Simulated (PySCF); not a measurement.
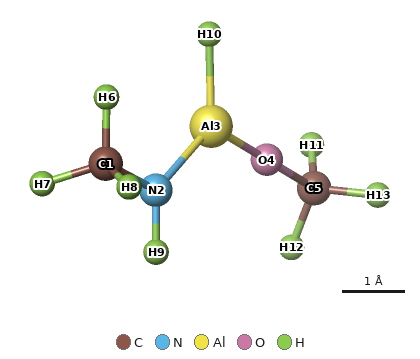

**Figure 1.** The input geometry of run 1 (ball-and-stick view, seen at a tilt; atoms are numbered from 1 in the order of the input). Sticks mark near contacts. Bond lengths as drawn: Al–H 1.51 Å, Al–N 1.79 Å, Al–O 1.65 Å, C–H 1.09 to 1.10 Å, C–N 1.46 Å, C–O 1.40 Å and H–N 1.02 Å.

## Two runs on C2H8AlNO

System: C2H8AlNO.
Method of run 1: GIAO LC-wPBE/6-31++G** NMR shielding, non-relativistic, gas phase (PySCF 2.14.0).

The geometry comes from this level: GFN2-xTB. Text and figures count atoms from 1; the logs count them from 0 in places.

## The input, run 1
```
{"job": {"kind": "nmr", "xc": "LC-wPBE", "basis": "6-31++G**", "pop": false}, "charge": 0, "multiplicity": 1}
C     -2.673248    -0.387210    -0.487652
N     -1.221802    -0.494817    -0.518110
Al    -0.053078     0.510156     0.389877
O      1.583458     0.346765     0.313542
C      2.971415     0.204707     0.248678
H     -2.946122     0.428615     0.181170
H     -3.083474    -0.168513    -1.478945
H     -3.140655    -1.305596    -0.117093
H     -0.931448    -1.242300    -1.141412
H     -0.543123     1.607013     1.312380
H      3.451062     1.179981     0.360753
H      3.263866    -0.223795    -0.713110
H      3.318759    -0.454520     1.048451
```

The first line tells a small driver script what to run in PySCF; the rest is the geometry in Å.

Command:
```bash
OMP_NUM_THREADS=1 python <driver script> task.json out
```

Hardware: 1 CPU thread, shared host.

## Output (run 1)
```
coarse grid: 10904 points
cycle   1  E = -453.2189539312  dE =  3.908e-01  |g| = 7.476e-01  |ddm| = 3.190e+00
cycle   2  E = -453.2071400081  dE =  1.181e-02  |g| = 8.430e-01  |ddm| = 1.203e+00
cycle   3  E = -453.3360478654  dE = -1.289e-01  |g| = 5.302e-02  |ddm| = 5.621e-01
cycle   4  E = -453.3367496473  dE = -7.018e-04  |g| = 3.608e-02  |ddm| = 9.315e-02
cycle   5  E = -453.3370552223  dE = -3.056e-04  |g| = 6.529e-03  |ddm| = 3.902e-02
cycle   6  E = -453.3370691793  dE = -1.396e-05  |g| = 1.607e-03  |ddm| = 1.450e-02
cycle   7  E = -453.3370704630  dE = -1.284e-06  |g| = 5.186e-04  |ddm| = 5.457e-03
final grid: 99488 points
cycle   8  E = -453.2725197860  dE = -3.051e-05  |g| = 5.298e-03  |ddm| = 2.616e-02
cycle   9  E = -453.2725219973  dE = -2.211e-06  |g| = 4.996e-03  |ddm| = 7.768e-03
cycle  10  E = -453.2725266299  dE = -4.633e-06  |g| = 5.260e-04  |ddm| = 3.433e-03
cycle  11  E = -453.2725266912  dE = -6.136e-08  |g| = 2.102e-04  |ddm| = 5.573e-04
cycle  12  E = -453.2725267029  dE = -1.166e-08  |g| = 5.589e-05  |ddm| = 3.002e-04
cycle  13  E = -453.2725267036  dE = -7.267e-10  |g| = 1.665e-05  |ddm| = 6.927e-05
converged SCF energy = -453.2725267036

GIAO shielding tensors (ppm)
atom      isotropic    diamagn.    paramagn.     s11        s22        s33       span
  0 C      173.926     238.588     -64.662    150.157    170.503    201.118     50.961
  1 N      240.543     320.935     -80.392    198.468    241.167    281.993     83.524
  2 Al     486.017     809.968    -323.951    447.002    471.147    539.902     92.900
  3 O      326.221     375.297     -49.076    283.646    343.439    351.578     67.932
  4 C      149.063     239.923     -90.860    122.687    124.236    200.268     77.581
  5 H       29.136      28.509       0.627     24.773     28.270     34.366      9.593
  6 H       29.196      27.926       1.270     23.757     27.424     36.407     12.650
  7 H       29.190      27.915       1.276     23.734     27.414     36.423     12.689
  8 H       30.823      31.592      -0.768     22.901     29.664     39.904     17.003
  9 H       27.872      32.471      -4.599     23.681     26.454     33.480      9.799
 10 H       27.859      27.339       0.520     23.530     25.910     34.138     10.608
 11 H       27.993      27.707       0.286     23.479     26.178     34.323     10.843
 12 H       27.970      27.489       0.481     23.675     25.949     34.286     10.611
```

The input of run 2 differs as follows (lines with − go, lines with + come):
```diff
-"xc": "LC-wPBE"
-"basis": "6-31++G**"
-"pop": false
+"xc": "PBE0"
+"basis": "pcSseg-1"
```

How does run 2 compare with run 1?

The total energies belong to different models, so their difference says nothing on which is more stable or more accurate. The HOMO goes from −9.30 to −6.48 eV. The LUMO goes from 1.04 to 0.37 eV. The dipole moment goes from 1.26 to 1.31 D. Of all shieldings, the largest change is that of Al3, by −44.3 ppm. The functional changes from LC-wPBE to PBE0. The number of SCF iterations is the same. The basis functions go from 142 to 132.

## Output (run 2)
```
coarse grid: 10904 points
cycle   1  E = -452.9324726512  dE =  3.124e-01  |g| = 8.072e-01  |ddm| = 3.051e+00
cycle   2  E = -452.7157217258  dE =  2.168e-01  |g| = 1.326e+00  |ddm| = 1.484e+00
cycle   3  E = -453.0554893609  dE = -3.398e-01  |g| = 1.007e-01  |ddm| = 1.033e+00
cycle   4  E = -453.0566190094  dE = -1.130e-03  |g| = 6.642e-02  |ddm| = 1.013e-01
cycle   5  E = -453.0575345281  dE = -9.155e-04  |g| = 1.201e-02  |ddm| = 4.800e-02
cycle   6  E = -453.0575630449  dE = -2.852e-05  |g| = 3.280e-03  |ddm| = 9.350e-03
cycle   7  E = -453.0575654058  dE = -2.361e-06  |g| = 4.801e-04  |ddm| = 2.174e-03
final grid: 99488 points
cycle   8  E = -453.0946136449  dE = -1.268e-05  |g| = 1.124e-02  |ddm| = 1.643e-02
cycle   9  E = -453.0945837229  dE =  2.992e-05  |g| = 1.689e-02  |ddm| = 1.584e-02
cycle  10  E = -453.0946380940  dE = -5.437e-05  |g| = 1.629e-03  |ddm| = 1.017e-02
cycle  11  E = -453.0946386711  dE = -5.771e-07  |g| = 1.309e-04  |ddm| = 1.131e-03
cycle  12  E = -453.0946386751  dE = -3.997e-09  |g| = 3.279e-05  |ddm| = 1.579e-04
cycle  13  E = -453.0946386753  dE = -2.105e-10  |g| = 8.896e-06  |ddm| = 3.790e-05
converged SCF energy = -453.0946386753

GIAO shielding tensors (ppm)
atom      isotropic    diamagn.    paramagn.     s11        s22        s33       span
  0 C      155.570     239.680     -84.110    128.165    153.948    184.597     56.432
  1 N      223.488     324.853    -101.365    175.675    223.021    271.768     96.094
  2 Al     441.712     799.253    -357.541    397.094    430.912    497.131    100.036
  3 O      320.107     403.565     -83.458    270.978    335.244    354.098     83.120
  4 C      130.585     239.204    -108.619    102.603    104.820    184.332     81.729
  5 H       28.880      28.462       0.417     24.818     27.800     34.022      9.204
  6 H       28.868      27.006       1.861     23.451     27.029     36.123     12.672
  7 H       28.861      27.062       1.798     23.423     27.021     36.138     12.715
  8 H       30.793      34.597      -3.805     22.608     29.888     39.883     17.275
  9 H       27.991      31.366      -3.375     24.125     26.360     33.488      9.363
 10 H       27.426      27.318       0.108     23.176     25.174     33.928     10.752
 11 H       27.546      28.526      -0.980     23.044     25.490     34.103     11.058
 12 H       27.526      27.863      -0.338     23.165     25.289     34.123     10.957
```

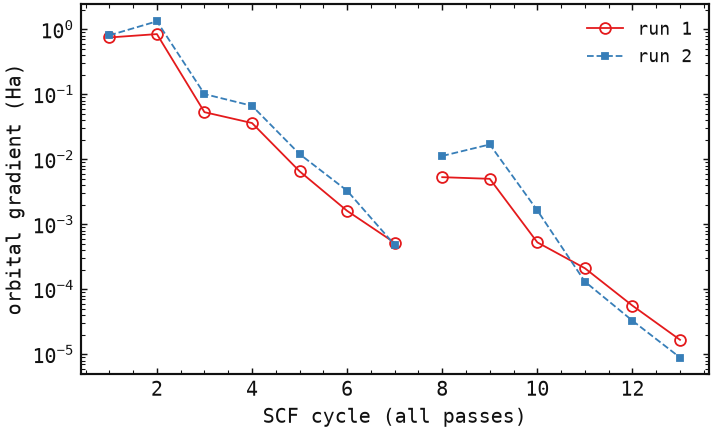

**Figure 2.** Convergence of the two runs: orbital gradient against the SCF cycle. A break in a curve parts two SCF passes (coarse and final grid). Run 1 takes 13 cycles in all, and run 2 takes 13.

## The two runs side by side

| quantity | run 1 | run 2 |
| --- | --- | --- |
| outcome | converged | converged |
| total energy (hartree) | −453.272527 | −453.094639 |
| HOMO (eV) | −9.30 | −6.48 |
| LUMO (eV) | 1.04 | 0.37 |
| dipole moment (D) | 1.26 | 1.31 |
| shielding of C1 (ppm) | 173.9 | 155.6 |
| shielding of N2 (ppm) | 240.5 | 223.5 |
| shielding of Al3 (ppm) | 486.0 | 441.7 |
| shielding of O4 (ppm) | 326.2 | 320.1 |
| shielding of C5 (ppm) | 149.1 | 130.6 |
| shielding of H12 (ppm) | 28.0 | 27.5 |
| shielding of H13 (ppm) | 28.0 | 27.5 |
| SCF iterations | 13 | 13 |
| basis functions | 142 | 132 |
| wall time (shared host) | 26 s | 22 s |

Hardware for the timed runs behind this: one thread of Intel Xeon at 2.7 GHz. The machines were shared with other jobs.
